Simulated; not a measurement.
Molecular dynamics, with input and output: CH₅Ga (part 1 of 4)

- system: CH₅Ga
- method: RHF/def2-mTZVP

It belongs to a series of runs on one base structure; here: dynamics from the start. Figures and captions count atoms from 1; the log counts them from 0 in places.

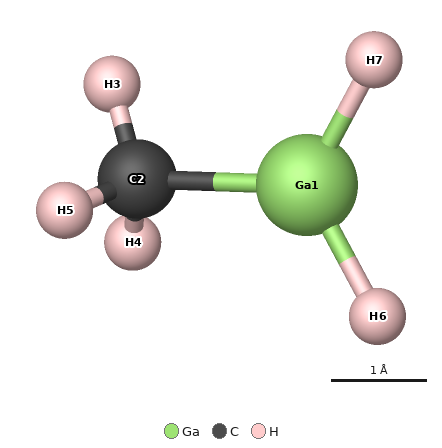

**Figure 1.** The starting structure (ball-and-stick view, seen at a tilt; atoms are numbered from 1 in the order of the input). Sticks mark near contacts. Bond lengths as drawn: C–Ga 1.99 Å, C–H 1.08 to 1.09 Å and Ga–H 1.58 Å.

**Input file**
```yaml
crystal:
  periodic: [false, false, false]
  atoms:
    - { symbol: Ga, position_ang: [-0.005278, -0.004422, -0.008254] }
    - { symbol: C, position_ang: [-0.006997, -0.011942, 1.980866] }
    - { symbol: H, position_ang: [-0.966574, -0.296256, 2.394333] }
    - { symbol: H, position_ang: [0.748233, -0.681676, 2.377024] }
    - { symbol: H, position_ang: [0.227961, 0.980995, 2.355211] }
    - { symbol: H, position_ang: [1.361484, 0.006266, -0.808303] }
    - { symbol: H, position_ang: [-1.358828, 0.007034, -0.829377] }
basis:
  gaussian: { orbitals: def2-mTZVP }
hamiltonian:
  xc: hf
md:
  timestep: 0.5
  n_steps: 250
  ensemble: nve
  temperature: 300.0
  initial_velocities: maxwell_boltzmann
  seed: 956246
```

Machine: 1 thread of Arm Neoverse V2, 24 GiB of memory available, shared host.

Launched with:
```bash
dft run input.yaml --threads 1 --pin off --max-ram 2048MiB --backend cpu --events-out ev --progress --plain --runs-dir out
```

**Output**
```
Engine: dft, aarch64-unknown-linux-gnu
Functional definition: HF
  exchange = exact_x
  correlation = 0
725 factors; integrals over basis functions are off by at most 5.1e-4 eV
mean field evaluation 1: about -53441.4800 eV, gradient 2.7e1 eV
mean field evaluation 2: about -53441.5340 eV, gradient 2.7e1 eV
mean field evaluation 4: about -53443.4481 eV, gradient 2.7e0 eV
mean field evaluation 8: about -53443.4716 eV, gradient 1.6e-4 eV
mean field -53443.47164892 eV, -1964.0113578117 hartree, gradient 1.8e-5 eV, S^2 0.000000; 0 other end points of the search recorded, 0 dependent functions left out
the calculation of the forces begins
reference -53443.47164892 eV, -1964.0113578117 hartree; 21, 21 occupied and 49, 49 virtual orbitals, 725 factors
md step     0: t =     0.00 fs  T =   300.0 K  F+E_penalty+E_count = -53443.47164892 eV  E_kin = 0.193890 eV  conserved = -53443.27775892 eV  (31 SCF iters)
these checks for a lower state are left out or cut short: starts, cluster_reference, orbital_swaps, neighbouring_geometries, increment
725 factors; integrals over basis functions are off by at most 5.2e-4 eV
mean field evaluation 16: about -53443.4668 eV, gradient 1.2e-5 eV
mean field -53443.46681904 eV, -1964.0111803167 hartree, gradient 1.8e-5 eV, S^2 0.000000; 0 other end points of the search recorded, 0 dependent functions left out
the calculation of the forces begins
reference -53443.46681904 eV, -1964.0111803167 hartree; 21, 21 occupied and 49, 49 virtual orbitals, 725 factors
md step     1: t =     0.50 fs  T =   292.6 K  F+E_penalty+E_count = -53443.46681904 eV  E_kin = 0.189118 eV  conserved = -53443.27770114 eV  (26 SCF iters)
[... from here on the SCF iterations and repeated set-up lines of each step are left out, up to the last step ...]
md step     2: t =     1.00 fs  T =   271.7 K  F+E_penalty+E_count = -53443.45317200 eV  E_kin = 0.175619 eV  conserved = -53443.27755296 eV  (26 SCF iters)
md step     3: t =     1.50 fs  T =   240.9 K  F+E_penalty+E_count = -53443.43302102 eV  E_kin = 0.155667 eV  conserved = -53443.27735425 eV  (26 SCF iters)
md step     4: t =     2.00 fs  T =   204.8 K  F+E_penalty+E_count = -53443.40948950 eV  E_kin = 0.132339 eV  conserved = -53443.27715009 eV  (24 SCF iters)
md step     5: t =     2.50 fs  T =   168.4 K  F+E_penalty+E_count = -53443.38580144 eV  E_kin = 0.108822 eV  conserved = -53443.27697900 eV  (25 SCF iters)
md step     6: t =     3.00 fs  T =   135.9 K  F+E_penalty+E_count = -53443.36466760 eV  E_kin = 0.087801 eV  conserved = -53443.27686612 eV  (25 SCF iters)
md step     7: t =     3.50 fs  T =   110.0 K  F+E_penalty+E_count = -53443.34788144 eV  E_kin = 0.071061 eV  conserved = -53443.27682063 eV  (25 SCF iters)
md step     8: t =     4.00 fs  T =    91.8 K  F+E_penalty+E_count = -53443.33617116 eV  E_kin = 0.059335 eV  conserved = -53443.27683621 eV  (24 SCF iters)
md step     9: t =     4.50 fs  T =    81.1 K  F+E_penalty+E_count = -53443.32930315 eV  E_kin = 0.052410 eV  conserved = -53443.27689329 eV  (24 SCF iters)
md step    10: t =     5.00 fs  T =    76.5 K  F+E_penalty+E_count = -53443.32639931 eV  E_kin = 0.049436 eV  conserved = -53443.27696303 eV  (25 SCF iters)
md step    11: t =     5.50 fs  T =    76.4 K  F+E_penalty+E_count = -53443.32639852 eV  E_kin = 0.049385 eV  conserved = -53443.27701399 eV  (25 SCF iters)
md step    12: t =     6.00 fs  T =    79.7 K  F+E_penalty+E_count = -53443.32854843 eV  E_kin = 0.051526 eV  conserved = -53443.27702228 eV  (25 SCF iters)
md step    13: t =     6.50 fs  T =    86.3 K  F+E_penalty+E_count = -53443.33276419 eV  E_kin = 0.055780 eV  conserved = -53443.27698377 eV  (25 SCF iters)
md step    14: t =     7.00 fs  T =    97.1 K  F+E_penalty+E_count = -53443.33967178 eV  E_kin = 0.062750 eV  conserved = -53443.27692193 eV  (25 SCF iters)
md step    15: t =     7.50 fs  T =   113.5 K  F+E_penalty+E_count = -53443.35022619 eV  E_kin = 0.073342 eV  conserved = -53443.27688374 eV  (25 SCF iters)
md step    16: t =     8.00 fs  T =   136.3 K  F+E_penalty+E_count = -53443.36498409 eV  E_kin = 0.088065 eV  conserved = -53443.27691938 eV  (26 SCF iters)
md step    17: t =     8.50 fs  T =   164.5 K  F+E_penalty+E_count = -53443.38334683 eV  E_kin = 0.106293 eV  conserved = -53443.27705337 eV  (25 SCF iters)
md step    18: t =     9.00 fs  T =   194.9 K  F+E_penalty+E_count = -53443.40320476 eV  E_kin = 0.125940 eV  conserved = -53443.27726516 eV  (25 SCF iters)
md step    19: t =     9.50 fs  T =   222.5 K  F+E_penalty+E_count = -53443.42126501 eV  E_kin = 0.143771 eV  conserved = -53443.27749401 eV  (25 SCF iters)
md step    20: t =    10.00 fs  T =   241.9 K  F+E_penalty+E_count = -53443.43398367 eV  E_kin = 0.156317 eV  conserved = -53443.27766660 eV  (25 SCF iters)
md step    21: t =    10.50 fs  T =   249.0 K  F+E_penalty+E_count = -53443.43868993 eV  E_kin = 0.160960 eV  conserved = -53443.27772954 eV  (25 SCF iters)
md step    22: t =    11.00 fs  T =   242.5 K  F+E_penalty+E_count = -53443.43441155 eV  E_kin = 0.156743 eV  conserved = -53443.27766880 eV  (25 SCF iters)
md step    23: t =    11.50 fs  T =   223.7 K  F+E_penalty+E_count = -53443.42210324 eV  E_kin = 0.144594 eV  conserved = -53443.27750902 eV  (25 SCF iters)
md step    24: t =    12.00 fs  T =   196.5 K  F+E_penalty+E_count = -53443.40427659 eV  E_kin = 0.126978 eV  conserved = -53443.27729864 eV  (32 SCF iters)
md step    25: t =    12.50 fs  T =   165.8 K  F+E_penalty+E_count = -53443.38424971 eV  E_kin = 0.107158 eV  conserved = -53443.27709132 eV  (25 SCF iters)
md step    26: t =    13.00 fs  T =   136.7 K  F+E_penalty+E_count = -53443.36530440 eV  E_kin = 0.088374 eV  conserved = -53443.27693088 eV  (24 SCF iters)
md step    27: t =    13.50 fs  T =   113.2 K  F+E_penalty+E_count = -53443.34998908 eV  E_kin = 0.073146 eV  conserved = -53443.27684300 eV  (25 SCF iters)
md step    28: t =    14.00 fs  T =    97.3 K  F+E_penalty+E_count = -53443.33970513 eV  E_kin = 0.062872 eV  conserved = -53443.27683314 eV  (26 SCF iters)
md step    29: t =    14.50 fs  T =    89.3 K  F+E_penalty+E_count = -53443.33461791 eV  E_kin = 0.057730 eV  conserved = -53443.27688837 eV  (26 SCF iters)
md step    30: t =    15.00 fs  T =    88.0 K  F+E_penalty+E_count = -53443.33386802 eV  E_kin = 0.056887 eV  conserved = -53443.27698090 eV  (25 SCF iters)
md step    31: t =    15.50 fs  T =    91.2 K  F+E_penalty+E_count = -53443.33602079 eV  E_kin = 0.058947 eV  conserved = -53443.27707378 eV  (24 SCF iters)
md step    32: t =    16.00 fs  T =    96.7 K  F+E_penalty+E_count = -53443.33965692 eV  E_kin = 0.062527 eV  conserved = -53443.27712943 eV  (26 SCF iters)
md step    33: t =    16.50 fs  T =   103.4 K  F+E_penalty+E_count = -53443.34395961 eV  E_kin = 0.066837 eV  conserved = -53443.27712213 eV  (26 SCF iters)
md step    34: t =    17.00 fs  T =   111.5 K  F+E_penalty+E_count = -53443.34909839 eV  E_kin = 0.072046 eV  conserved = -53443.27705208 eV  (26 SCF iters)
md step    35: t =    17.50 fs  T =   122.6 K  F+E_penalty+E_count = -53443.35619825 eV  E_kin = 0.079245 eV  conserved = -53443.27695357 eV  (26 SCF iters)
md step    36: t =    18.00 fs  T =   139.1 K  F+E_penalty+E_count = -53443.36678589 eV  E_kin = 0.089898 eV  conserved = -53443.27688739 eV  (24 SCF iters)
md step    37: t =    18.50 fs  T =   162.4 K  F+E_penalty+E_count = -53443.38184801 eV  E_kin = 0.104934 eV  conserved = -53443.27691413 eV  (25 SCF iters)
md step    38: t =    19.00 fs  T =   191.6 K  F+E_penalty+E_count = -53443.40091653 eV  E_kin = 0.123857 eV  conserved = -53443.27705915 eV  (24 SCF iters)
md step    39: t =    19.50 fs  T =   223.4 K  F+E_penalty+E_count = -53443.42169992 eV  E_kin = 0.144407 eV  conserved = -53443.27729255 eV  (26 SCF iters)
md step    40: t =    20.00 fs  T =   252.2 K  F+E_penalty+E_count = -53443.44055203 eV  E_kin = 0.163012 eV  conserved = -53443.27753986 eV  (24 SCF iters)
md step    41: t =    20.50 fs  T =   272.2 K  F+E_penalty+E_count = -53443.45361230 eV  E_kin = 0.175894 eV  conserved = -53443.27771806 eV  (26 SCF iters)
md step    42: t =    21.00 fs  T =   279.0 K  F+E_penalty+E_count = -53443.45808032 eV  E_kin = 0.180307 eV  conserved = -53443.27777312 eV  (25 SCF iters)
md step    43: t =    21.50 fs  T =   271.3 K  F+E_penalty+E_count = -53443.45305947 eV  E_kin = 0.175362 eV  conserved = -53443.27769775 eV  (26 SCF iters)
md step    44: t =    22.00 fs  T =   250.9 K  F+E_penalty+E_count = -53443.43969137 eV  E_kin = 0.162166 eV  conserved = -53443.27752502 eV  (26 SCF iters)
md step    45: t =    22.50 fs  T =   221.8 K  F+E_penalty+E_count = -53443.42066186 eV  E_kin = 0.143354 eV  conserved = -53443.27730832 eV  (26 SCF iters)
md step    46: t =    23.00 fs  T =   189.2 K  F+E_penalty+E_count = -53443.39937539 eV  E_kin = 0.122274 eV  conserved = -53443.27710098 eV  (25 SCF iters)
md step    47: t =    23.50 fs  T =   158.1 K  F+E_penalty+E_count = -53443.37911168 eV  E_kin = 0.102168 eV  conserved = -53443.27694341 eV  (25 SCF iters)
md step    48: t =    24.00 fs  T =   132.3 K  F+E_penalty+E_count = -53443.36237431 eV  E_kin = 0.085516 eV  conserved = -53443.27685837 eV  (25 SCF iters)
md step    49: t =    24.50 fs  T =   114.0 K  F+E_penalty+E_count = -53443.35051721 eV  E_kin = 0.073666 eV  conserved = -53443.27685134 eV  (25 SCF iters)
md step    50: t =    25.00 fs  T =   103.3 K  F+E_penalty+E_count = -53443.34365554 eV  E_kin = 0.066744 eV  conserved = -53443.27691191 eV  (32 SCF iters)
md step    51: t =    25.50 fs  T =    98.8 K  F+E_penalty+E_count = -53443.34084016 eV  E_kin = 0.063825 eV  conserved = -53443.27701511 eV  (24 SCF iters)
md step    52: t =    26.00 fs  T =    98.0 K  F+E_penalty+E_count = -53443.34047041 eV  E_kin = 0.063347 eV  conserved = -53443.27712354 eV  (26 SCF iters)
md step    53: t =    26.50 fs  T =    98.6 K  F+E_penalty+E_count = -53443.34089782 eV  E_kin = 0.063704 eV  conserved = -53443.27719384 eV  (26 SCF iters)
md step    54: t =    27.00 fs  T =    98.9 K  F+E_penalty+E_count = -53443.34110609 eV  E_kin = 0.063916 eV  conserved = -53443.27718995 eV  (26 SCF iters)
md step    55: t =    27.50 fs  T =    99.3 K  F+E_penalty+E_count = -53443.34125199 eV  E_kin = 0.064150 eV  conserved = -53443.27710197 eV  (26 SCF iters)
md step    56: t =    28.00 fs  T =   101.8 K  F+E_penalty+E_count = -53443.34278121 eV  E_kin = 0.065820 eV  conserved = -53443.27696165 eV  (26 SCF iters)
md step    57: t =    28.50 fs  T =   110.0 K  F+E_penalty+E_count = -53443.34790216 eV  E_kin = 0.071062 eV  conserved = -53443.27684040 eV  (26 SCF iters)
md step    58: t =    29.00 fs  T =   126.3 K  F+E_penalty+E_count = -53443.35847489 eV  E_kin = 0.081654 eV  conserved = -53443.27682046 eV  (26 SCF iters)
md step    59: t =    29.50 fs  T =   151.3 K  F+E_penalty+E_count = -53443.37476602 eV  E_kin = 0.097817 eV  conserved = -53443.27694894 eV  (24 SCF iters)
md step    60: t =    30.00 fs  T =   181.9 K  F+E_penalty+E_count = -53443.39475559 eV  E_kin = 0.117552 eV  conserved = -53443.27720393 eV  (24 SCF iters)
md step    61: t =    30.50 fs  T =   212.0 K  F+E_penalty+E_count = -53443.41448850 eV  E_kin = 0.136989 eV  conserved = -53443.27749940 eV  (24 SCF iters)
md step    62: t =    31.00 fs  T =   234.7 K  F+E_penalty+E_count = -53443.42938716 eV  E_kin = 0.151659 eV  conserved = -53443.27772855 eV  (26 SCF iters)
md step    63: t =    31.50 fs  T =   244.6 K  F+E_penalty+E_count = -53443.43588261 eV  E_kin = 0.158067 eV  conserved = -53443.27781547 eV  (25 SCF iters)
md step    64: t =    32.00 fs  T =   239.6 K  F+E_penalty+E_count = -53443.43259123 eV  E_kin = 0.154848 eV  conserved = -53443.27774354 eV  (26 SCF iters)
md step    65: t =    32.50 fs  T =   221.3 K  F+E_penalty+E_count = -53443.42059758 eV  E_kin = 0.143047 eV  conserved = -53443.27755059 eV  (26 SCF iters)
md step    66: t =    33.00 fs  T =   194.3 K  F+E_penalty+E_count = -53443.40289469 eV  E_kin = 0.125591 eV  conserved = -53443.27730334 eV  (26 SCF iters)
md step    67: t =    33.50 fs  T =   164.5 K  F+E_penalty+E_count = -53443.38335717 eV  E_kin = 0.106288 eV  conserved = -53443.27706964 eV  (26 SCF iters)
md step    68: t =    34.00 fs  T =   137.4 K  F+E_penalty+E_count = -53443.36567413 eV  E_kin = 0.088774 eV  conserved = -53443.27690003 eV  (25 SCF iters)
md step    69: t =    34.50 fs  T =   117.2 K  F+E_penalty+E_count = -53443.35253740 eV  E_kin = 0.075716 eV  conserved = -53443.27682099 eV  (26 SCF iters)
md step    70: t =    35.00 fs  T =   105.8 K  F+E_penalty+E_count = -53443.34520726 eV  E_kin = 0.068372 eV  conserved = -53443.27683573 eV  (26 SCF iters)
md step    71: t =    35.50 fs  T =   102.9 K  F+E_penalty+E_count = -53443.34345762 eV  E_kin = 0.066530 eV  conserved = -53443.27692727 eV  (26 SCF iters)
md step    72: t =    36.00 fs  T =   106.4 K  F+E_penalty+E_count = -53443.34585601 eV  E_kin = 0.068795 eV  conserved = -53443.27706146 eV  (27 SCF iters)
md step    73: t =    36.50 fs  T =   113.2 K  F+E_penalty+E_count = -53443.35032282 eV  E_kin = 0.073131 eV  conserved = -53443.27719133 eV  (26 SCF iters)
md step    74: t =    37.00 fs  T =   120.1 K  F+E_penalty+E_count = -53443.35488585 eV  E_kin = 0.077619 eV  conserved = -53443.27726647 eV  (26 SCF iters)
md step    75: t =    37.50 fs  T =   125.7 K  F+E_penalty+E_count = -53443.35846644 eV  E_kin = 0.081216 eV  conserved = -53443.27725021 eV  (32 SCF iters)
md step    76: t =    38.00 fs  T =   130.4 K  F+E_penalty+E_count = -53443.36142320 eV  E_kin = 0.084282 eV  conserved = -53443.27714108 eV  (26 SCF iters)
md step    77: t =    38.50 fs  T =   137.0 K  F+E_penalty+E_count = -53443.36553161 eV  E_kin = 0.088545 eV  conserved = -53443.27698635 eV  (26 SCF iters)
md step    78: t =    39.00 fs  T =   149.1 K  F+E_penalty+E_count = -53443.37321743 eV  E_kin = 0.096346 eV  conserved = -53443.27687187 eV  (26 SCF iters)
md step    79: t =    39.50 fs  T =   169.2 K  F+E_penalty+E_count = -53443.38622821 eV  E_kin = 0.109346 eV  conserved = -53443.27688230 eV  (25 SCF iters)
md step    80: t =    40.00 fs  T =   197.0 K  F+E_penalty+E_count = -53443.40435153 eV  E_kin = 0.127300 eV  conserved = -53443.27705109 eV  (25 SCF iters)
md step    81: t =    40.50 fs  T =   228.4 K  F+E_penalty+E_count = -53443.42492465 eV  E_kin = 0.147590 eV  conserved = -53443.27733415 eV  (25 SCF iters)
md step    82: t =    41.00 fs  T =   256.7 K  F+E_penalty+E_count = -53443.44351482 eV  E_kin = 0.165885 eV  conserved = -53443.27762964 eV  (25 SCF iters)
md step    83: t =    41.50 fs  T =   274.9 K  F+E_penalty+E_count = -53443.45547332 eV  E_kin = 0.177643 eV  conserved = -53443.27783080 eV  (26 SCF iters)
md step    84: t =    42.00 fs  T =   278.0 K  F+E_penalty+E_count = -53443.45757869 eV  E_kin = 0.179703 eV  conserved = -53443.27787535 eV  (26 SCF iters)
md step    85: t =    42.50 fs  T =   265.0 K  F+E_penalty+E_count = -53443.44902450 eV  E_kin = 0.171261 eV  conserved = -53443.27776317 eV  (26 SCF iters)
md step    86: t =    43.00 fs  T =   238.2 K  F+E_penalty+E_count = -53443.43146257 eV  E_kin = 0.153921 eV  conserved = -53443.27754187 eV  (26 SCF iters)
md step    87: t =    43.50 fs  T =   202.7 K  F+E_penalty+E_count = -53443.40829637 eV  E_kin = 0.131018 eV  conserved = -53443.27727828 eV  (26 SCF iters)
md step    88: t =    44.00 fs  T =   165.0 K  F+E_penalty+E_count = -53443.38364691 eV  E_kin = 0.106613 eV  conserved = -53443.27703418 eV  (26 SCF iters)
md step    89: t =    44.50 fs  T =   130.8 K  F+E_penalty+E_count = -53443.36136845 eV  E_kin = 0.084514 eV  conserved = -53443.27685421 eV  (25 SCF iters)
md step    90: t =    45.00 fs  T =   104.5 K  F+E_penalty+E_count = -53443.34432016 eV  E_kin = 0.067557 eV  conserved = -53443.27676329 eV  (26 SCF iters)
md step    91: t =    45.50 fs  T =    88.5 K  F+E_penalty+E_count = -53443.33395234 eV  E_kin = 0.057184 eV  conserved = -53443.27676791 eV  (24 SCF iters)
md step    92: t =    46.00 fs  T =    82.5 K  F+E_penalty+E_count = -53443.33019933 eV  E_kin = 0.053342 eV  conserved = -53443.27685692 eV  (24 SCF iters)
md step    93: t =    46.50 fs  T =    84.6 K  F+E_penalty+E_count = -53443.33166885 eV  E_kin = 0.054668 eV  conserved = -53443.27700127 eV  (24 SCF iters)
md step    94: t =    47.00 fs  T =    91.2 K  F+E_penalty+E_count = -53443.33612348 eV  E_kin = 0.058968 eV  conserved = -53443.27715517 eV  (24 SCF iters)
md step    95: t =    47.50 fs  T =    99.0 K  F+E_penalty+E_count = -53443.34121683 eV  E_kin = 0.063953 eV  conserved = -53443.27726420 eV  (26 SCF iters)
md step    96: t =    48.00 fs  T =   105.3 K  F+E_penalty+E_count = -53443.34534446 eV  E_kin = 0.068062 eV  conserved = -53443.27728234 eV  (26 SCF iters)
md step    97: t =    48.50 fs  T =   110.1 K  F+E_penalty+E_count = -53443.34833298 eV  E_kin = 0.071137 eV  conserved = -53443.27719616 eV  (26 SCF iters)
md step    98: t =    49.00 fs  T =   115.4 K  F+E_penalty+E_count = -53443.35160466 eV  E_kin = 0.074561 eV  conserved = -53443.27704346 eV  (26 SCF iters)
md step    99: t =    49.50 fs  T =   124.8 K  F+E_penalty+E_count = -53443.35755790 eV  E_kin = 0.080649 eV  conserved = -53443.27690860 eV  (26 SCF iters)
md step   100: t =    50.00 fs  T =   141.4 K  F+E_penalty+E_count = -53443.36826278 eV  E_kin = 0.091377 eV  conserved = -53443.27688556 eV  (26 SCF iters)
md step   101: t =    50.50 fs  T =   165.6 K  F+E_penalty+E_count = -53443.38404294 eV  E_kin = 0.107020 eV  conserved = -53443.27702341 eV  (32 SCF iters)
md step   102: t =    51.00 fs  T =   194.1 K  F+E_penalty+E_count = -53443.40275222 eV  E_kin = 0.125462 eV  conserved = -53443.27729053 eV  (25 SCF iters)
md step   103: t =    51.50 fs  T =   220.8 K  F+E_penalty+E_count = -53443.42026503 eV  E_kin = 0.142678 eV  conserved = -53443.27758658 eV  (25 SCF iters)
md step   104: t =    52.00 fs  T =   238.6 K  F+E_penalty+E_count = -53443.43199722 eV  E_kin = 0.154201 eV  conserved = -53443.27779601 eV  (25 SCF iters)
md step   105: t =    52.50 fs  T =   242.6 K  F+E_penalty+E_count = -53443.43466795 eV  E_kin = 0.156823 eV  conserved = -53443.27784535 eV  (26 SCF iters)
md step   106: t =    53.00 fs  T =   231.7 K  F+E_penalty+E_count = -53443.42744610 eV  E_kin = 0.149717 eV  conserved = -53443.27772904 eV  (26 SCF iters)
md step   107: t =    53.50 fs  T =   208.2 K  F+E_penalty+E_count = -53443.41207349 eV  E_kin = 0.134576 eV  conserved = -53443.27749759 eV  (26 SCF iters)
md step   108: t =    54.00 fs  T =   177.8 K  F+E_penalty+E_count = -53443.39211747 eV  E_kin = 0.114891 eV  conserved = -53443.27722607 eV  (25 SCF iters)
md step   109: t =    54.50 fs  T =   146.7 K  F+E_penalty+E_count = -53443.37181611 eV  E_kin = 0.094831 eV  conserved = -53443.27698465 eV  (25 SCF iters)
md step   110: t =    55.00 fs  T =   120.9 K  F+E_penalty+E_count = -53443.35496882 eV  E_kin = 0.078146 eV  conserved = -53443.27682266 eV  (25 SCF iters)
md step   111: t =    55.50 fs  T =   104.2 K  F+E_penalty+E_count = -53443.34413758 eV  E_kin = 0.067373 eV  conserved = -53443.27676465 eV  (26 SCF iters)
md step   112: t =    56.00 fs  T =    98.1 K  F+E_penalty+E_count = -53443.34024176 eV  E_kin = 0.063430 eV  conserved = -53443.27681204 eV  (24 SCF iters)
md step   113: t =    56.50 fs  T =   101.5 K  F+E_penalty+E_count = -53443.34253501 eV  E_kin = 0.065590 eV  conserved = -53443.27694480 eV  (26 SCF iters)
md step   114: t =    57.00 fs  T =   111.1 K  F+E_penalty+E_count = -53443.34893873 eV  E_kin = 0.071816 eV  conserved = -53443.27712243 eV  (26 SCF iters)
md step   115: t =    57.50 fs  T =   122.9 K  F+E_penalty+E_count = -53443.35670541 eV  E_kin = 0.079418 eV  conserved = -53443.27728761 eV  (26 SCF iters)
md step   116: t =    58.00 fs  T =   133.0 K  F+E_penalty+E_count = -53443.36333305 eV  E_kin = 0.085955 eV  conserved = -53443.27737845 eV  (26 SCF iters)
md step   117: t =    58.50 fs  T =   139.5 K  F+E_penalty+E_count = -53443.36752149 eV  E_kin = 0.090170 eV  conserved = -53443.27735177 eV  (26 SCF iters)
md step   118: t =    59.00 fs  T =   143.3 K  F+E_penalty+E_count = -53443.36980403 eV  E_kin = 0.092593 eV  conserved = -53443.27721104 eV  (26 SCF iters)
md step   119: t =    59.50 fs  T =   147.6 K  F+E_penalty+E_count = -53443.37244344 eV  E_kin = 0.095423 eV  conserved = -53443.27702031 eV  (26 SCF iters)
```

Time and hardware: the run behind this (7 atoms in its input) took 3.5 min on one thread of Arm Neoverse V2. The machine was shared with other jobs. The program was a development build.
